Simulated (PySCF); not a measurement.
## Electronic structure of C₆H₁₄SSi₂ in real space

Input file:

```
{"job": {"kind": "nmr", "xc": "PBE0", "basis": "pcSseg-1"}, "charge": 0, "multiplicity": 1}
C     -4.358758     0.020807     1.239713
C     -3.723339     1.088022     0.372002
S     -1.904933     1.141569     0.543551
Si    -1.315987    -0.648722    -0.481468
C      0.542107    -0.486847    -0.809152
C      1.334856    -0.206274     0.473138
C      2.749912    -0.080551     0.191116
C      3.919458     0.013660    -0.086531
Si     5.711915     0.174321    -0.479959
H     -5.443126     0.095325     1.181226
H     -4.055957     0.148544     2.276209
H     -4.059284    -0.971745     0.910325
H     -4.056858     2.081016     0.670795
H     -3.955475     0.936488    -0.681501
H     -1.596445    -1.811062     0.365488
H     -2.096568    -0.722140    -1.715307
H      0.909760    -1.405583    -1.268280
H      0.732407     0.317013    -1.522715
H      0.975558     0.720952     0.930261
H      1.185503    -1.017474     1.192683
H      5.999530     1.576386    -0.796108
H      6.013538    -0.677072    -1.635527
H      6.487433    -0.259650     0.685994
```

Launched as:

```sh
OMP_NUM_THREADS=1 python probes_run.py task.json out
```

Geometry: GFN2-xTB.

Theory: PBE0/pcSseg-1, SCF density, gas phase, non-relativistic in PySCF 2.14.0.

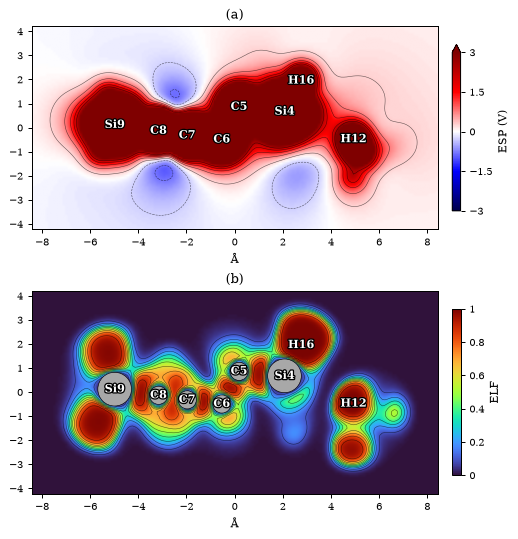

Figure 1. (a) electrostatic potential; (b) electron localisation function on the plane of atoms C5, C6 and C7. Grey discs cover the atomic cores in the ELF map.

Read the bonding off the picture.

The section cuts through Si, C and H sites. C–C (1.21 Å): the ELF peaks at about 0.85 between the atoms (a short, multiple covalent bond). C–Si (1.84 Å): the ELF peaks at about 0.95 between the atoms: a covalent bond. C–Si (1.89 Å): the ELF peaks at about 0.95 between the atoms: a covalent bond. Si–H (1.46 Å): the ELF climbs to about 1 towards the hydrogen, as it does in any bond to H. In this plane, outside the dense part of the molecule, the potential is most negative (−1.0 V) near C8.

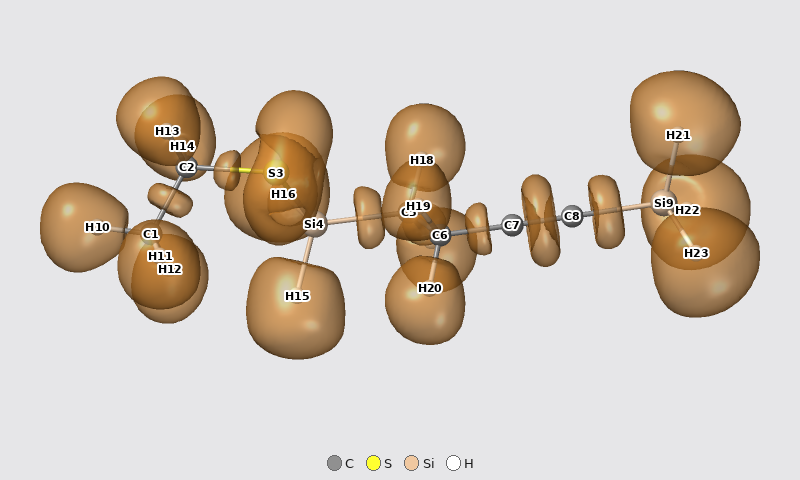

Figure 2. Isosurface of the ELF at 0.8 (orange), seen from one side. Core shells and regions of very low density are left out.

What do the ELF domains correspond to?

The ELF exceeds this value in four regions between bonded C–C atoms (shared pairs), one region between bonded C–S atoms (shared pairs), two regions between bonded C–Si atoms (shared pairs), 14 regions around hydrogen nuclei and one region on S in which the atom's valence shell and bonds are merged. Profiles from the grid: C–S (1.83 Å): the ELF peaks at about 0.90 between the atoms: a covalent bond.

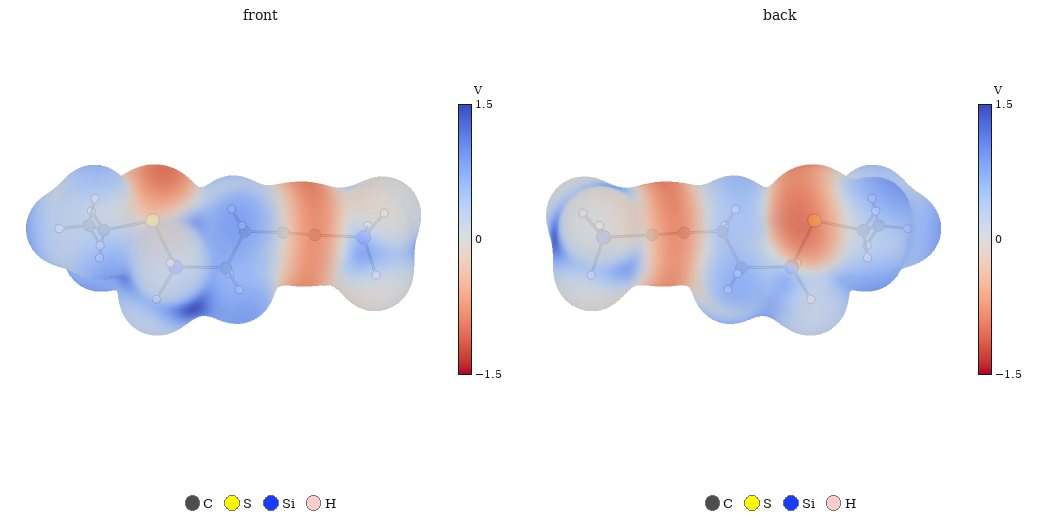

Figure 3. The electrostatic potential painted on the density surface at 0.002 e/bohr³, seen from the front and from behind; the colour scale runs from red (negative) to blue (positive).

Which sites attract a positive test charge, and which a negative one?

A positive charge is drawn to the negative regions and a negative charge to the positive ones. The most negative region (about −1.0 V) lies over S3, the most positive (about +1.3 V) over Si4 and Si9.

Cost: the PBE0/pcSseg-1 NMR shielding run behind this (23 atoms in its input) took 85 s on one thread of Arm Neoverse V1, with a peak memory of 1.1 GiB. The host was shared with other jobs.
